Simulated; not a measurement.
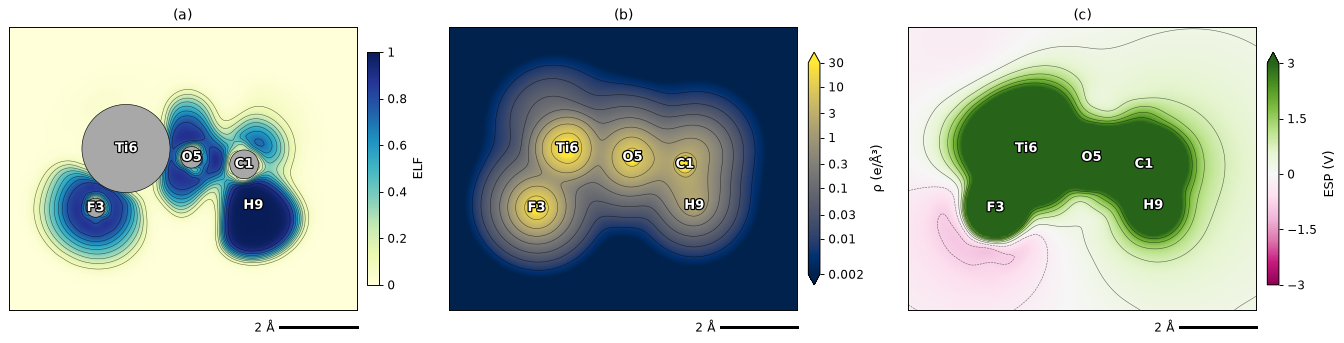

The picture shows: CH3F3OTi. (a) electron localisation function; (b) total electron density; (c) molecular electrostatic potential on the plane of atoms O5, C1 and H9. Grey discs cover the atomic cores in the ELF map.

Geometry: PBE0-D4/def2-SVP.

These are results of isolated molecule in a Gaussian basis; Kohn-Sham density functional theory, functional PBE0, not measurements.

The calculation's input:

```
crystal:
  periodic: [false, false, false]
  atoms:
    - symbol: C
      position_ang: [0.273745, -1.254344, 0.973688]
    - symbol: F
      position_ang: [-1.306539, 0.685753, -2.205341]
    - symbol: F
      position_ang: [1.272691, 1.710411, -1.593306]
    - symbol: F
      position_ang: [-0.967647, 2.466576, -0.016669]
    - symbol: O
      position_ang: [0.046690, -0.174543, 0.130204]
    - symbol: Ti
      position_ang: [-0.238026, 1.169041, -0.918956]
    - symbol: H
      position_ang: [-0.079011, -1.022050, 1.991637]
    - symbol: H
      position_ang: [-0.264259, -2.143230, 0.606198]
    - symbol: H
      position_ang: [1.350855, -1.483912, 1.015447]
basis:
  gaussian: {orbitals: def2-SVPD}
magnetization: {spin_polarized: false, initial_magnetization: 0}
hamiltonian: {xc: {name: PBE0}}
output: {forces: true, orbitals: {seedname: orbitals}}
```

Command:

```sh
dft run input.yaml --threads 2 --pin off --max-ram 5220MiB --events-out events.jsonl --progress --plain --runs-dir runs
```

**Describe what can be read from this map.**

- The section cuts through C, F, O, Ti and H sites.
- C–O (1.39 Å): the density is about 2.1 e/Å³ at the midpoint, with its minimum of 1.7 e/Å³ about 0.5 Å from C; the ELF peaks at about 0.90 between the atoms: a polar covalent bond.
- Ti–O (1.73 Å): ρ at the midpoint is about 1.1 e/Å³; the ELF peaks at about 0.80 in the valence shell of O, 0.5 Å from its nucleus, and drops to about 0.20 between the two atoms.
- Ti–F (1.74 Å): ρ at the midpoint is about 1.1 e/Å³; the ELF peaks at about 0.85 in the valence shell of F, 0.5 Å from its nucleus, and drops to about 0.25 between the two atoms.
- C–H (1.10 Å): the density is about 2 e/Å³ at the midpoint; the ELF climbs to about 1 towards the hydrogen, as it does in any bond to H; a covalent bond by its length.
- Outside the dense part of the molecule the potential is most negative (−1.0 V) near F3.

Time and hardware: the run behind this (9 atoms in its input) took 2.7 s (wall time) on 2 threads of AMD EPYC 9R45 (Zen 5). The host was shared, so the time is rough. The program was a development build.
